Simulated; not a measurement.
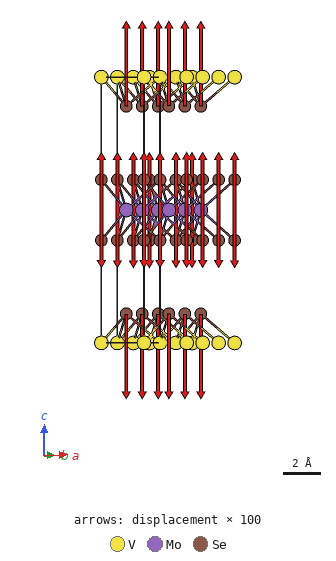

This is a relaxation of a crystal of VMoSe₄ (a generated structure, set up in P-6m2). The starting structure is drawn; red arrows show the displacements (the part carried along by the change of the cell is left out), magnified 100 times.

The picture is a ball-and-stick view of the cell of the calculation, repeated 2 × 3 × 1 with one cell outlined, seen from a free direction.

Method: DFT PBE, scalar-relativistic, plane waves, PAW.

Input file:
```yaml
crystal:
  lattice:
    - [3.3626170918, 2.91e-08, 0.0]
    - [-1.6813085712, 2.9121118102, 0.0]
    - [0.0, 0.0, 14.7449123742]
  atoms:
    - { symbol: V, position: [0.0, 0.0, 0.0], spin: 1.0 }
    - { symbol: Mo, position: [0.3333333333, 0.6666666667, 0.5] }
    - { symbol: Se, position: [0.0, 0.0, 0.614104] }
    - { symbol: Se, position: [0.3333333333, 0.6666666667, 0.109624] }
    - { symbol: Se, position: [0.0, 0.0, 0.385896] }
    - { symbol: Se, position: [0.3333333333, 0.6666666667, 0.890376] }
basis:
  ecutwfc: 420
kpoints:
  mp_grid: { grid: [12, 12, 4] }
hamiltonian:
  xc: pbe
scf:
  occupations: { method: gaussian, width: 0.1 }
output:
  forces: true
  stress: true
  eigenvalues: true
  populations: true
magnetization:
  spin_polarized: true
relax:
  adjacent_minimum: "off"
  f_tol: 0.01
  max_steps: 30
  cell: { stress_tol: 0.1, fix: [volume] }
```

Run as
```bash
dft run input.yaml --threads 4 --pin off --max-ram 8192MiB --backend cpu --events-out ev --progress --plain --runs-dir out
```

Q: What happened in the run?

A: The energy falls by 5.6 meV per atom in 3 accepted moves (4 points after the start). The largest force component goes from 0.42 to 0.0048 eV/Å. Pressure: −2.52 GPa at the start and −0.05 GPa at the end. At 1 point the geometry stayed and the basis and grid were re-selected for the new cell (energy shift of less than 0.05 meV per atom at most each time). The largest moves relative to the cell, 0.049 Å, are those of Se3 and Se5. Se3 goes along −c. Mo and V stay in place. The drawn cell changes at constant volume: a = b 3.363 → 3.330 Å (−1.0 %), c 14.745 → 15.032 Å (+1.9 %). Among the contacts that change: Mo2–Se3 2.569 → 2.544 Å, V1–Se4 2.526 → 2.502 Å. The space group stays P-6m2 (No. 187). The run took 2.6 min on 4 threads of Arm Neoverse V2 (shared host), peak memory 0.97 GiB.

Limits of the set-up: layers or molecules are held without a dispersion correction, so their spacing is unreliable.
